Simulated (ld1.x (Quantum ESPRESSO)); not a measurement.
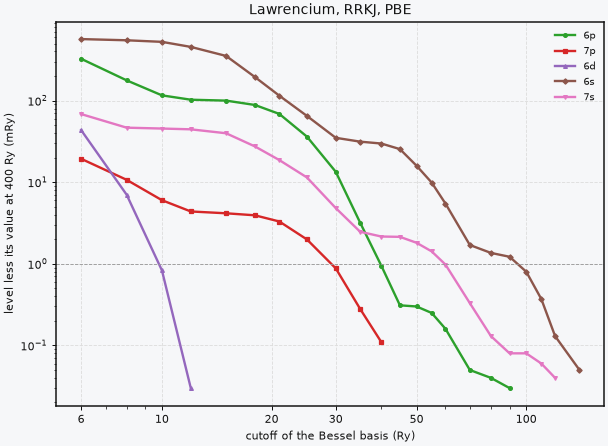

The pseudo-atom Hamiltonian at the reference potential is diagonalised in spherical Bessel functions (20 bohr box) up to the cutoff. Curves: distance of each valence level from its value at 400 Ry.

Lawrencium (Lr), norm-conserving RRKJ (Kleinman–Bylander form), made with ld1.x (Quantum ESPRESSO) 7.5 (PBE, scalar-relativistic). Core [Xe] 4f14 5d10 5f14, reference 6s2 6p6 6d1 7s2 7p0. Waves: 6p (bound): rc 1.85 bohr; 6d (bound): rc 3.75 bohr; 6s (bound): rc 1.55 bohr. Local part: the s channel. Core correction: none. rho0 = 0.001.

> At which cutoff does each level come within 1 mRy for good?

6p: 40 Ry; 7p: 30 Ry; 6d: 10 Ry; 6s: 100 Ry; 7s: 60 Ry.

> What cutoffs are needed for 10 mRy and 1 mRy in the sum of levels?

70 Ry and 110 Ry, on the ladder of cutoffs that was run.

> Which occupied shell is the hardest?

6s: its level needs 100 Ry to come within 1 mRy, against 60 Ry for 7s.

The potential isn't sound: the pseudo-atom misses its own reference levels by up to 0.42 eV.

Cost: the run behind this needed 1.9 s (wall time) on one thread (processor not recorded).
